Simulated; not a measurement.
# NdScSb2: a trial structure relaxed

Where does this trial cell of NdScSb2 go when cell and atoms are let free?

Computed with an electronic-structure code (DFT PBE, scalar-relativistic, plane waves, PAW; 4f electrons in the core of a trivalent norm-conserving potential, unless a step's input says otherwise).

## 1. The system as given

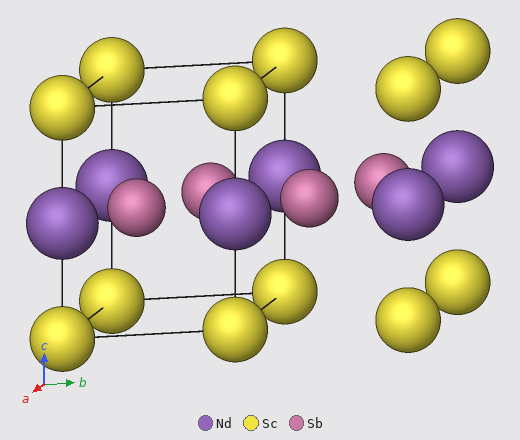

Start, viewed slightly off an axis; neodymium purple, scandium yellow, antimony pink. 1×2×1 cells are drawn. Atoms on the faces are drawn again on the opposite ones.

Structure file:

```
CELL_PARAMETERS angstrom
4.66373 0.00000 0.00000
-2.33187 4.03891 0.00000
0.00000 0.00000 6.20982
ATOMIC_POSITIONS crystal
Nd 0.00000 0.00000 0.50000
Sc 0.00000 0.00000 0.00000
Sb 0.33333 0.66667 0.50000
Sb 0.66667 0.33333 0.50000
```

A structure generator made this guess: random cell by space group and Wyckoff sites (P6/mmm, No. 191). Its size is a rough estimate.

## 2. A first look at the guess

The input, input.yaml:

```yaml
crystal:
  lattice:
    - [4.66373284, 0.0, 0.0]
    - [-2.33186642, 4.03891111, 0.0]
    - [0.0, 0.0, 6.20982483]
  atoms:
    - { symbol: Nd, position: [0.0, 0.0, 0.5] }
    - { symbol: Sc, position: [0.0, 0.0, 0.0] }
    - { symbol: Sb, position: [0.33333333, 0.66666667, 0.5] }
    - { symbol: Sb, position: [0.66666667, 0.33333333, 0.5] }
basis:
  ecutwfc: 660
kpoints:
  mp_grid: { grid: [6, 6, 4] }
hamiltonian:
  xc: pbe
  pseudopotentials:
    kind: paw
    paw: { Nd: "pseudopotentials/pbe/nc/lanthanide_3plus/Nd.nc.paw" }
scf:
  occupations: { method: gaussian, width: 0.1 }
  lower_state_search: "off"
output:
  forces: true
  stress: true
  eigenvalues: true
```

Started as:

```console
> dft run input.yaml --threads 1 --pin off --max-ram 2560MiB --backend cpu --events-out ev --progress --plain --runs-dir out
```

The log of the run, cut to the lines that bear on the results:

```text
[...]
SCF converged after 10 iterations
Free energy (F): -16137.377744 eV
[...]
E sigma→0 (E₀):  -16137.364693 eV
Entropy (-TS):   -0.026102 eV (-6.526 meV/atom)
Fermi energy:    10.530965 eV
[...]
--- Forces (eV/Å), atoms counted from 1 ---
  atom   1  Nd     0.00000000     0.00000000     0.00000000
  atom   2  Sc     0.00000000    -0.00000000     0.00000000
  atom   3  Sb    -0.00000000     0.00000000     0.00000000
  atom   4  Sb     0.00000000    -0.00000000     0.00000000
[...]
--- Stress (GPa, compression-positive) ---
       49.347693      -0.000000       0.000000
        0.000000      49.347693       0.000000
        0.000000       0.000000      -3.613574
  P = ⅓ Tr σ = 31.6939 GPa (316.939 kbar)
--- Band table (eV; the first three rows and the last of 21) ---
[...]
```

Run time: 7.7 s. Hardware: 1 thread of Arm Neoverse V2, shared host; peak memory 0.46 GiB.

From the probe: pressure 31.7 GPa, largest force 0.00 eV/Å, gap on this mesh none (metal). A guess like this is first relaxed loosely on the coarse mesh.

## 3. A loose first relaxation

input.yaml: that of step 2 with these lines changed.

```diff
@@ -26 +26,6 @@
   eigenvalues: true
+relax:
+  adjacent_minimum: "off"
+  f_tol: 0.04
+  max_steps: 70
+  cell: { stress_tol: 0.4 }
```

Started as:

```console
> dft run input.yaml --threads 1 --pin off --max-ram 2560MiB --backend cpu --events-out ev --progress --plain --runs-dir out
```

The log of the run:

```text
Warning: RAYON_NUM_THREADS=1 ignored (pool sized by the plan → 1); use --threads N
Nd: read from a norm-conserving record beside PAW files; such a site has no one-centre terms, and under a hybrid no exact exchange with its core (scaled_semilocal), whatever hamiltonian.pseudopotentials.frozen_core_exchange says
Engine: dft, aarch64-unknown-linux-gnu
Pseudopotentials: kind: paw
Pseudopotential: Nd, nc, valence charge 11, recommended cutoff 653.07327 eV (normal), <dir>
Pseudopotential: Sc, paw, valence charge 11, recommended cutoff 420 eV (normal), Sc.paw
Pseudopotential: Sb, paw, valence charge 15, recommended cutoff 420 eV (normal), Sb.paw
Functional definition: PBE
  parameter kappa = 0.804
  parameter beta = 0.06672455060314922
  exchange = pbe_x(kappa = kappa, mu = beta*pi^2/3)
  correlation = pbe_c(beta = beta)
Crystal: 4 atoms, lattice volume = 116.971 Å³
Basis set: ecut = 660 eV, 4515 PW (Γ), exchange–correlation on 80×80×108 points (8 copies of the dense FFT grid, shifted against one another)
Bands: 32, of which v1, the nominal top of the filled ones, is band 26 counted from 1 (25 counted from 0)
Symmetry: 24 space group operations
Space group: P6/mmm (ITA 191), of the structure as read, at distance tolerance 4.9e-5 Å
k-points: 21 of 144
Non-local potential: Nd, projectors of the file, l = 0: 2, l = 1: 2, l = 2: 2, l = 3: 1
Non-local potential: Sc, projectors of the file, l = 0: 3, l = 1: 2, l = 2: 3, l = 3: 1
Non-local potential: Sb, projectors of the file, l = 0: 2, l = 1: 2, l = 2: 2, l = 3: 2
PAW form: soft (Blöchl's): semilocal exchange-correlation on the pseudo side does not see the compensation charge
PAW one-centre angular grid: Sc, 590 points (default); XC on 64 Gauss nodes
PAW one-centre angular grid: Sb, 590 points (default); XC on 64 Gauss nodes
Initial density: superposition of atomic densities (chi_scale 0.1, normalization cell, long waves kept (reshape's long-wave potential 0.01 eV rms))
Initial wavefunctions: pseudopotential atomic-orbital guess
Functional: x = pbe(κ = 0.804, μ = 0.2195149727645171), c = pbe(β = 0.06672455060314922)
SCF iter   1: F=—  HF=-16141.464622 eV  |F-HF|=—  |Δ(HF+E_count)|=         —  Δρ=6.68e-2  dr2=1.83e1  ethr=3.10e-3  ⟨swp⟩=6.0  Hψ=2958  notcnv=0
preconditioner: auto → Kerker (q_TF=auto, 2.383 Å⁻¹)  [metal: Δε(μ)=0.057 eV  Ē_g=5.205 eV  σ=0.100 eV  W_gap=0.31  n_scr=22 (ndim 8)  ℏωp=13.7 eV  f_vac=0.000  D(μ)=4.02/eV (n_scr^D=22)]
SCF iter   2: F=—  HF=-16138.387348 eV  |F-HF|=—  |Δ(HF+E_count)|=    3.08e0  Δρ=3.27e-2  dr2=3.39e0  ethr=3.10e-3  ⟨swp⟩=3.9  Hψ=1592  notcnv=0  defer=21
SCF iter   3: F=—  HF=-16137.529779 eV  |F-HF|=—  |Δ(HF+E_count)|=   8.58e-1  Δρ=1.24e-2  dr2=5.46e-1  ethr=3.10e-3  ⟨swp⟩=3.1  Hψ=986  notcnv=0  defer=21
SCF iter   4: F=—  HF=-16137.387453 eV  |F-HF|=—  |Δ(HF+E_count)|=   1.42e-1  Δρ=3.52e-3  dr2=4.86e-2  ethr=1.05e-3  ⟨swp⟩=3.5  Hψ=1076  notcnv=0  defer=6
SCF iter   5: F=—  HF=-16137.378504 eV  |F-HF|=—  |Δ(HF+E_count)|=   8.95e-3  Δρ=1.39e-3  dr2=7.91e-3  ethr=9.34e-5  ⟨swp⟩=2.0  Hψ=908  notcnv=0  defer=5
SCF iter   6: F=—  HF=-16137.377551 eV  |F-HF|=—  |Δ(HF+E_count)|=   9.53e-4  Δρ=3.51e-4  dr2=1.84e-4  ethr=1.52e-5  ⟨swp⟩=2.1  Hψ=886  notcnv=0  defer=5
SCF iter   7: F=—  HF=-16137.377659 eV  |F-HF|=—  |Δ(HF+E_count)|=   1.08e-4  Δρ=1.28e-4  dr2=2.24e-5  ethr=3.53e-7  ⟨swp⟩=2.0  Hψ=1163  notcnv=0  defer=5
SCF iter   8: F=—  HF=-16137.377742 eV  |F-HF|=—  |Δ(HF+E_count)|=   8.37e-5  Δρ=4.00e-5  dr2=3.17e-6  ethr=4.31e-8  ⟨swp⟩=2.0  Hψ=1145  notcnv=0  defer=5
SCF iter   9: F=—  HF=-16137.377744 eV  |F-HF|=—  |Δ(HF+E_count)|=   1.42e-6  Δρ=9.12e-6  dr2=1.18e-7  ethr=6.09e-9  ⟨swp⟩=2.6  Hψ=1226  notcnv=0  defer=5
SCF iter  10: F=-16137.377744 eV  HF=-16137.377744 eV  |F-HF|=8.52e-9  |Δ(HF+E_count)|=   6.70e-8  Δρ=2.72e-6  dr2=1.07e-8  ethr=1.92e-10  ⟨swp⟩=7.3  Hψ=3062  notcnv=0
SCF 1 converged in 10 iterations: F = -16137.377744 eV  dr2 = 1.07e-8
relax step   1: F+E_penalty+E_count = -16137.37774378 eV  Δ(F+E_penalty+E_count) = +0.000e0 eV  max|allowed force component| = 2.961e-16 eV/Å  Δτ_max = 0.0000 Å  P = +31.694 GPa  Ω = 116.971 Å³  (10 SCF iters, dr2 threshold 1.00e-7 eV, accepted)
Crystal: 4 atoms, lattice volume = 128.191 Å³
Basis set: ecut = 660 eV, 4927 PW (Γ), exchange–correlation on 80×80×108 points (8 copies of the dense FFT grid, shifted against one another)
Initial density: handed on by an earlier stage of this run
Initial wavefunctions: those handed on with the density
iter 1 solved again at ethr=4.94e-4 eV; its pass at ethr=3.10e-3 eV (dr2=2.57e-1 eV) is discarded
SCF iter   1: F=—  HF=-16140.184599 eV  |F-HF|=—  |Δ(HF+E_count)|=         —  Δρ=7.78e-3  dr2=2.62e-1  ethr=4.94e-4  ⟨swp⟩=1.7  Hψ=4113  notcnv=0
preconditioner: auto → LDOS  [metal: Δε(μ)=0.017 eV  Ē_g=4.775 eV  σ=0.100 eV  W_gap=0.10  n_scr=22 (ndim 8)  ℏωp=13.1 eV  f_vac=0.029  D(μ)=6.10/eV (n_scr^D=52)  β→1.0]
SCF iter   2: F=—  HF=-16140.125930 eV  |F-HF|=—  |Δ(HF+E_count)|=   5.87e-2  Δρ=2.70e-3  dr2=1.12e-2  ethr=4.94e-4  ⟨swp⟩=2.4  Hψ=948  notcnv=0
SCF iter   3: F=—  HF=-16140.124312 eV  |F-HF|=—  |Δ(HF+E_count)|=   1.62e-3  Δρ=1.08e-3  dr2=2.50e-3  ethr=2.15e-5  ⟨swp⟩=2.1  Hψ=1166  notcnv=0
SCF iter   4: F=—  HF=-16140.123593 eV  |F-HF|=—  |Δ(HF+E_count)|=   7.20e-4  Δρ=3.45e-4  dr2=3.62e-4  ethr=4.82e-6  ⟨swp⟩=2.0  Hψ=1140  notcnv=0
SCF iter   5: F=—  HF=-16140.123597 eV  |F-HF|=—  |Δ(HF+E_count)|=   4.46e-6  Δρ=1.11e-4  dr2=2.14e-5  ethr=6.96e-7  ⟨swp⟩=2.0  Hψ=858  notcnv=0
SCF iter   6: F=—  HF=-16140.123592 eV  |F-HF|=—  |Δ(HF+E_count)|=   5.42e-6  Δρ=3.24e-5  dr2=1.22e-6  ethr=4.11e-8  ⟨swp⟩=2.2  Hψ=1183  notcnv=0
SCF iter   7: F=-16140.123591 eV  HF=-16140.123591 eV  |F-HF|=1.61e-8  |Δ(HF+E_count)|=   1.95e-7  Δρ=6.19e-6  dr2=5.73e-8  ethr=7.69e-10  ⟨swp⟩=7.1  Hψ=3164  notcnv=0
SCF 2 converged in 7 iterations: F = -16140.123591 eV  dr2 = 5.73e-8
relax step   2: F+E_penalty+E_count = -16140.12359136 eV  Δ(F+E_penalty+E_count) = -2.746e0 eV  max|allowed force component| = 2.961e-16 eV/Å  Δτ_max = 0.0000 Å  P = +17.159 GPa  Ω = 128.191 Å³  energy of the carried Pulay correction = -1.293e-4 eV  (7 SCF iters, dr2 threshold 4.00e-7 eV, accepted)
Crystal: 4 atoms, lattice volume = 138.110 Å³
Basis set: ecut = 660 eV, 5377 PW (Γ), exchange–correlation on 80×80×108 points (8 copies of the dense FFT grid, shifted against one another)
iter 1 solved again at ethr=2.21e-4 eV; its pass at ethr=3.10e-3 eV (dr2=1.15e-1 eV) is discarded
SCF iter   1: F=—  HF=-16141.724794 eV  |F-HF|=—  |Δ(HF+E_count)|=         —  Δρ=5.72e-3  dr2=1.19e-1  ethr=2.21e-4  ⟨swp⟩=1.8  Hψ=4145  notcnv=0
preconditioner: auto → LDOS  [metal: Δε(μ)=0.102 eV  Ē_g=4.702 eV  σ=0.100 eV  W_gap=0.47  n_scr=22 (ndim 8)  ℏωp=12.6 eV  f_vac=0.067  D(μ)=5.64/eV (n_scr^D=52)  β→1.0]
SCF iter   2: F=—  HF=-16141.695274 eV  |F-HF|=—  |Δ(HF+E_count)|=   2.95e-2  Δρ=2.66e-3  dr2=2.25e-2  ethr=2.21e-4  ⟨swp⟩=2.0  Hψ=957  notcnv=0
SCF iter   3: F=—  HF=-16141.693820 eV  |F-HF|=—  |Δ(HF+E_count)|=   1.45e-3  Δρ=1.09e-3  dr2=3.15e-3  ethr=4.32e-5  ⟨swp⟩=2.3  Hψ=1139  notcnv=0
SCF iter   4: F=—  HF=-16141.693059 eV  |F-HF|=—  |Δ(HF+E_count)|=   7.61e-4  Δρ=2.34e-4  dr2=1.70e-4  ethr=6.05e-6  ⟨swp⟩=2.0  Hψ=1110  notcnv=0
SCF iter   5: F=—  HF=-16141.693094 eV  |F-HF|=—  |Δ(HF+E_count)|=   3.47e-5  Δρ=1.07e-4  dr2=2.92e-5  ethr=3.27e-7  ⟨swp⟩=2.1  Hψ=956  notcnv=0
SCF iter   6: F=—  HF=-16141.693088 eV  |F-HF|=—  |Δ(HF+E_count)|=   5.12e-6  Δρ=1.76e-5  dr2=4.71e-7  ethr=5.62e-8  ⟨swp⟩=2.0  Hψ=1120  notcnv=0
SCF iter   7: F=-16141.693088 eV  HF=-16141.693088 eV  |F-HF|=3.98e-8  |Δ(HF+E_count)|=   5.11e-9  Δρ=6.69e-6  dr2=6.19e-8  ethr=7.69e-10  ⟨swp⟩=7.7  Hψ=3155  notcnv=0
SCF 3 converged in 7 iterations: F = -16141.693088 eV  dr2 = 6.19e-8
relax step   3: F+E_penalty+E_count = -16141.69308845 eV  Δ(F+E_penalty+E_count) = -1.569e0 eV  max|allowed force component| = 5.921e-16 eV/Å  Δτ_max = 0.0000 Å  P = +8.438 GPa  Ω = 138.110 Å³  energy of the carried Pulay correction = -2.358e-4 eV  (7 SCF iters, dr2 threshold 4.00e-7 eV, accepted)
[... 13 lines left out ...]
relax step   4: F+E_penalty+E_count = -16142.46205295 eV  Δ(F+E_penalty+E_count) = -7.690e-1 eV  max|allowed force component| = 3.701e-16 eV/Å  Δτ_max = 0.0000 Å  P = +3.321 GPa  Ω = 145.896 Å³  energy of the carried Pulay correction = -3.163e-4 eV  (7 SCF iters, dr2 threshold 4.00e-7 eV, accepted)
[... 12 lines left out ...]
relax step   5: F+E_penalty+E_count = -16142.62695499 eV  Δ(F+E_penalty+E_count) = -1.649e-1 eV  max|allowed force component| = 2.961e-16 eV/Å  Δτ_max = 0.0000 Å  P = +0.974 GPa  Ω = 151.484 Å³  energy of the carried Pulay correction = -3.706e-4 eV  (7 SCF iters, dr2 threshold 4.00e-7 eV, accepted)
[... 11 lines left out ...]
relax step   6: F+E_penalty+E_count = -16142.64029939 eV  Δ(F+E_penalty+E_count) = -1.334e-2 eV  max|allowed force component| = 7.401e-17 eV/Å  Δτ_max = 0.0000 Å  P = +0.111 GPa  Ω = 154.891 Å³  energy of the carried Pulay correction = -4.013e-4 eV  (6 SCF iters, dr2 threshold 4.00e-7 eV, accepted)
[... 10 lines left out ...]
relax step   7: F+E_penalty+E_count = -16142.66031412 eV  Δ(F+E_penalty+E_count) = -2.001e-2 eV  max|allowed force component| = 7.401e-17 eV/Å  Δτ_max = 0.0000 Å  P = +0.305 GPa  Ω = 154.891 Å³  stress off target by 4.47e-1 GPa  SCF on the basis re-selected at this cell (its energy is not comparable with the rows above)  (5 SCF iters)
[... 10 lines left out ...]
relax step   8: F+E_penalty+E_count = -16142.66193863 eV  Δ(F+E_penalty+E_count) = -1.625e-3 eV  max|allowed force component| = 1.480e-16 eV/Å  Δτ_max = 0.0000 Å  P = -0.004 GPa  Ω = 156.172 Å³  energy of the carried Pulay correction = -1.202e-5 eV  (5 SCF iters, dr2 threshold 4.00e-7 eV, accepted)
iter 1 solved again at ethr=5.86e-8 eV; its pass at ethr=3.10e-3 eV (dr2=3.05e-5 eV) is discarded
SCF iter   1: F=—  HF=-16142.661989 eV  |F-HF|=—  |Δ(HF+E_count)|=         —  Δρ=1.04e-5  dr2=1.79e-7  ethr=5.86e-8  ⟨swp⟩=4.1  Hψ=5232  notcnv=0
preconditioner: auto → LDOS  [metal: Δε(μ)=0.021 eV  Ē_g=4.297 eV  σ=0.100 eV  W_gap=0.12  n_scr=28 (ndim 8)  ℏωp=11.9 eV  f_vac=0.099  D(μ)=5.38/eV (n_scr^D=28)  β→1.0]
SCF iter   2: F=—  HF=-16142.661949 eV  |F-HF|=—  |Δ(HF+E_count)|=   3.98e-5  Δρ=4.31e-6  dr2=3.03e-8  ethr=3.44e-10  ⟨swp⟩=2.2  Hψ=1223  notcnv=0
SCF iter   3: F=—  HF=-16142.661949 eV  |F-HF|=—  |Δ(HF+E_count)|=   1.31e-9  Δρ=2.04e-6  dr2=7.91e-9  ethr=5.82e-11  ⟨swp⟩=2.0  Hψ=1200  notcnv=0
SCF iter   4: F=-16142.661949 eV  HF=-16142.661949 eV  |F-HF|=6.55e-11  |Δ(HF+E_count)|=   3.30e-9  Δρ=3.48e-7  dr2=2.23e-10  ethr=4.92e-12  ⟨swp⟩=6.0  Hψ=2665  notcnv=0
SCF 9 converged in 4 iterations: F = -16142.661949 eV  dr2 = 2.23e-10
relax step   9: F+E_penalty+E_count = -16142.66194930 eV  Δ(F+E_penalty+E_count) = -1.067e-5 eV  max|allowed force component| = 1.480e-16 eV/Å  Δτ_max = 0.0000 Å  P = -0.004 GPa  Ω = 156.172 Å³  stress off target by 9.53e-3 GPa  SCF on the basis re-selected at this cell (its energy is not comparable with the rows above)  (4 SCF iters)
basis re-selected at this cell: Δ(F+E_penalty+E_count) = -1.067e-5 eV, ΔP = -0.000 GPa vs the last step (what re-selecting the basis moved, of the pressure what is left beyond the Pulay correction that the steps carried, after the strain that the cell walked since its last selection, with what the two solves' SCF thresholds leave and, on support functions, any second-order correction that the steps lacked; it is no measure of the basis error at this ecutwfc). This SCF's stress stands 9.53e-3 GPa from its target on what of the cell is left free (relax.cell.stress_tol is 4.00e-1 GPa) and its largest allowed force component is 1.48e-16 eV/Å (relax.f_tol is 4.00e-2 eV/Å): within both
SCF converged after 4 iterations
Free energy (F): -16142.661949 eV
Harris-Foulkes:  -16142.661949 eV  (|F-HF|=6.55e-11)
Internal energy: -16142.635029 eV  (E = F + TS)
E sigma→0 (E₀):  -16142.648489 eV
Entropy (-TS):   -0.026920 eV (-6.730 meV/atom)
Fermi energy:    6.988532 eV
--- Per-component energies (eV) ---
  E_band       = -733.160348
  E_kinetic    = 915.797894
  E_local      = -5870.935066  (includes V_loc(G=0)·N_el)
  E_nonlocal   = 863.058971
  E_hartree    = 2482.248633
  E_xc         = -633.887024
  E_vxc        = -499.125242  (∫ρ·V_xc dr)
  E_paw        = -10107.116275  (= ΣΔE_a)
  E_vpaw       = -1106.454290  (= ΣTr[D̂ρ^β])
  E_aug_tail   = 0.000001  (compensation charges beyond the density's cutoff)
  E_ewald      = -3791.802163
  E_smearing   = -0.026920  (= −TS)
  E_closure    = 0.000000  (closes the sum)
  Σ components = -16142.661949   (vs F -16142.661949, Δ=0.00e0)
--- Forces (eV/Å), atoms counted from 1 ---
  atom   1  Nd     0.00000000    -0.00000000     0.00000000
  atom   2  Sc     0.00000000     0.00000000     0.00000000
  atom   3  Sb     0.00000000     0.00000000     0.00000000
  atom   4  Sb     0.00000000    -0.00000000     0.00000000
  max |Σ_I F_I| component: 5.55e-17 eV/Å
--- Stress (GPa, compression-positive) ---
       -0.009530       0.000000       0.000000
        0.000000      -0.009530       0.000000
        0.000000       0.000000       0.007223
  P = ⅓ Tr σ = -0.0039 GPa (-0.039 kbar)
--- Band table (eV; the first three rows and the last of 21) ---
  k-point 0: bands = ["-43.7339", "-30.4381", "-22.4798", "-22.4798", "-22.2041", "-21.8350", "-21.8015", "-21.8015", "-21.7893", "-21.7893", "-21.7870", "-21.7783", "-21.7783", "-21.7545", "-21.7545", "-11.7476", "-11.6447", "-11.6447", "-3.4591", "0.1077", "3.3654", "3.3654", "4.7409", "5.0864", "6.5123", "6.5123", "6.9052", "7.6828", "7.6828", "7.7872", "7.7872", "8.0607"]
  k-point 1: bands = ["-43.7338", "-30.4409", "-22.4797", "-22.4797", "-22.1888", "-21.8349", "-21.8015", "-21.8015", "-21.7893", "-21.7893", "-21.7870", "-21.7783", "-21.7783", "-21.7545", "-21.7545", "-11.8008", "-11.6462", "-11.6462", "-3.4407", "0.1182", "3.3935", "3.3935", "4.0216", "6.1800", "6.7698", "6.7698", "7.5844", "7.6728", "7.6728", "7.7318", "7.7318", "7.8610"]
  k-point 2: bands = ["-43.7337", "-30.4437", "-22.4797", "-22.4797", "-22.1735", "-21.8349", "-21.8015", "-21.8015", "-21.7893", "-21.7893", "-21.7870", "-21.7783", "-21.7783", "-21.7545", "-21.7545", "-11.8535", "-11.6476", "-11.6476", "-3.4221", "0.1289", "3.4226", "3.4226", "3.6668", "7.1222", "7.1222", "7.5606", "7.5606", "7.6837", "7.9010", "7.9010", "7.9119", "8.0877"]
  k-point 20: bands = ["-43.7337", "-30.4431", "-22.4799", "-22.4799", "-22.1734", "-21.8245", "-21.8245", "-21.8156", "-21.8043", "-21.7900", "-21.7900", "-21.7757", "-21.7588", "-21.7588", "-21.7233", "-11.8498", "-11.6936", "-11.6936", "-1.9053", "-1.9053", "2.8639", "4.8228", "4.8228", "6.2616", "6.2616", "6.9971", "7.7948", "7.7948", "7.8291", "7.8291", "8.1376", "8.1960"]
--- Relaxed structure (7 steps of the walk, 7 accepted, 2 SCFs on fresh bases) ---
  F+E_penalty+E_count = -16142.66194930 eV   max|allowed force component| = 1.480e-16 eV/Å   (the final SCF, on the basis selected at the relaxed cell)
  cell:  # Å, volume = 156.1715 Å³
    - [5.560611882946553, -2.4488026303718453e-34, 0.0]
    - [-2.7803059414732765, 4.815631151217337, 0.0]
    - [0.0, 0.0, 5.832115227668986]
  atoms:
    - { symbol: Nd, position: [3.21428845537992e-35, -5.476253645232357e-35, 0.5] }
    - { symbol: Sc, position: [4.352126188936274e-35, -1.0927671673026028e-35, 0.0] }
    - { symbol: Sb, position: [0.3333333333333333, 0.6666666666666666, 0.5] }
    - { symbol: Sb, position: [0.6666666666666666, 0.3333333333333333, 0.5] }
```

Wall time 73 s (1 thread of Arm Neoverse V2, shared host); peak memory 0.55 GiB.

Step by step:

```csv
step,E - E(step 1) (eV/cell),largest force component (eV/Å),pressure (GPa),volume (Å³)
1,0.0000,0.0000,31.69,116.97
2,-2.7458,0.0000,17.16,128.19
3,-4.3153,0.0000,8.44,138.11
4,-5.0843,0.0000,3.32,145.90
5,-5.2492,0.0000,0.97,151.48
6,-5.2626,0.0000,0.11,154.89
7,-5.2826,0.0000,0.30,154.89
8,-5.2842,0.0000,0.00,156.17
9,-5.2842,0.0000,0.00,156.17
```

Step 1 is the start. Steps 7, 9 each repeat the geometry before them on a plane-wave basis chosen anew, so the energy can jump there without any move.

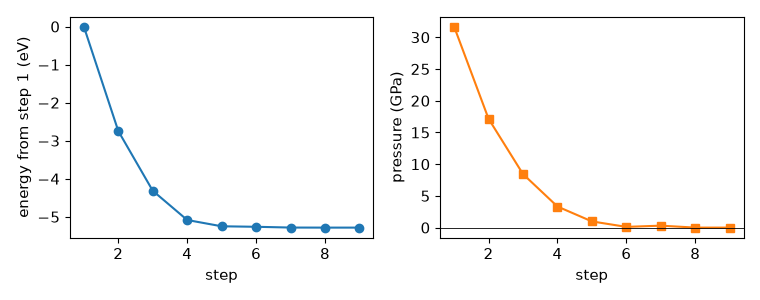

Energy and pressure along the relaxation.

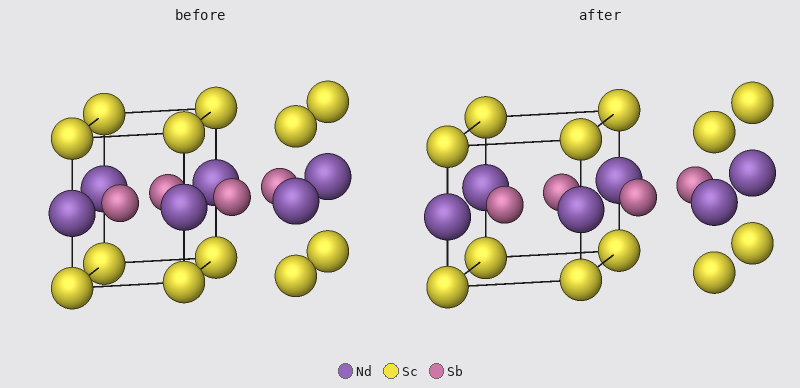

Before and after, at one scale.

|  | before | after | change |
| --- | --- | --- | --- |
| a (Å) | 4.664 | 5.561 | +19.2 % |
| b (Å) | 4.664 | 5.561 | +19.2 % |
| c (Å) | 6.210 | 5.832 | -6.1 % |
| volume (Å³/atom) | 29.24 | 39.04 | +33.5 % |
| shortest distance (Å) | 2.693 | 2.916 | +8.3 % |
| space group (0.01 Å) | P6/mmm | P6/mmm | same |

The run keeps the 24 symmetry operations of the start, so it could not have lowered the symmetry.

[end of part 1 of 2]
